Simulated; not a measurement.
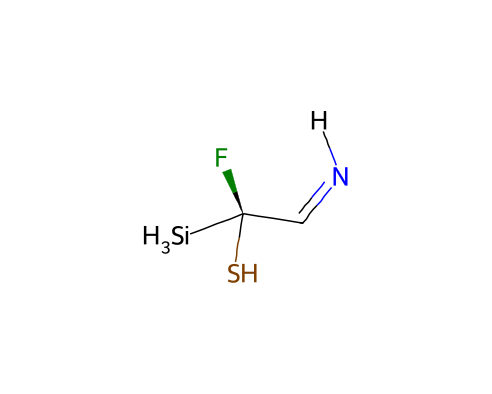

Structural formula above. Computed geometry: PBE0-D4/def2-TZVP optimisation. No frequency run is at hand to confirm it as a minimum.

What does the molecule look like in three dimensions?

The molecule is C₂H₆FNSSi. SMILES: `[H]/N=C\[C@@](F)([SiH3])S`. It has no ring. Among its groups: thiol, imine, C–F bond, Si–H bond. This geometry has C1 symmetry. Coordination: 1 N bent; 1 C trigonal planar; 1 C tetrahedral; 1 Si tetrahedral; 1 S bent.

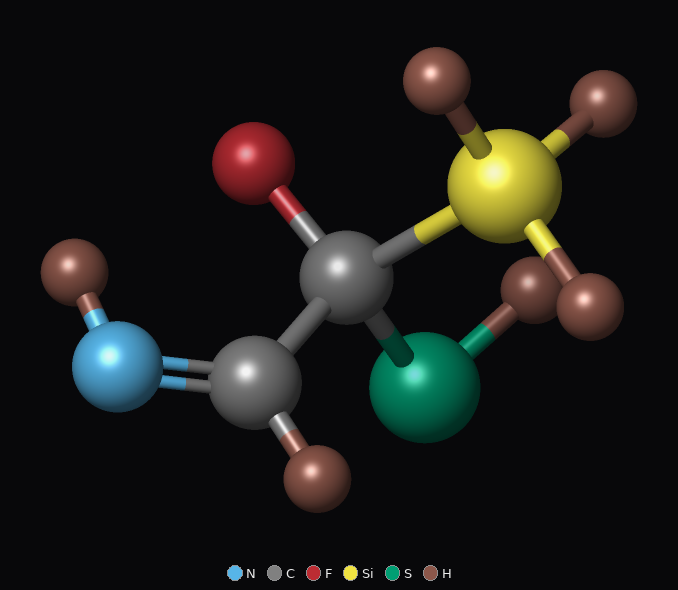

The PBE0-D4/def2-TZVP relaxation behind this took 31 s of wall time on one NVIDIA H100 GPU, with 2 threads of AMD EPYC 7R13. Shared host and GPU; development build.
